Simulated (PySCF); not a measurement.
# C2H4N2O2Si: the cost of one run

Computed with PySCF 2.14.0, with density-fitted response routines of our own, on a single molecule in the gas phase. Atoms are numbered from 0 throughout.

**1. The molecule as given**

11 atoms, charge 0, multiplicity 1; geometry from: GFN2-xTB. The atoms were then displaced at random by about 0.01 Å, so the start is not that level's minimum.

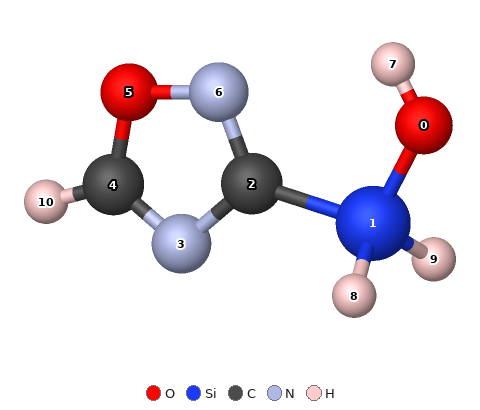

As it starts; oxygen red, silicon blue, carbon dark grey, nitrogen light blue, hydrogen pink, atoms numbered; sticks join atoms by distance.

**2. Relaxing the molecule at PBE0-D3(BJ)/def2-SVP**

The job: settings as JSON, then the geometry in Å.

```
{"job": {"xc": "PBE0", "basis": "def2-SVP", "d3": "d3bj", "grid": 1, "shake": 0.01, "kind": "geom"}, "charge": 0, "multiplicity": 1}
O     -2.298290    -0.547310     1.309400
Si    -1.637220     0.377500     0.147750
C      0.202400     0.042520     0.179500
N      1.184100     0.634450    -0.634220
C      2.257030     0.091690    -0.255180
O      2.104500    -0.769170     0.744030
N      0.778980    -0.798930     1.017470
H     -1.785350    -1.103440     1.846970
H     -1.851890     1.797970     0.473410
H     -2.148740    -0.033500    -1.142290
H      3.232590     0.282390    -0.622670
```

Launch:

```
$ OMP_NUM_THREADS=1 python probes_run.py task.json out
```

The driver reads the jobs from task.json and runs them one after another.

Q: Estimate the wall time and peak memory of this first job on 1 thread of Intel Xeon Platinum 8175M at 2.50GHz, shared host.

About 78 s, with a peak of 0.51 GiB.
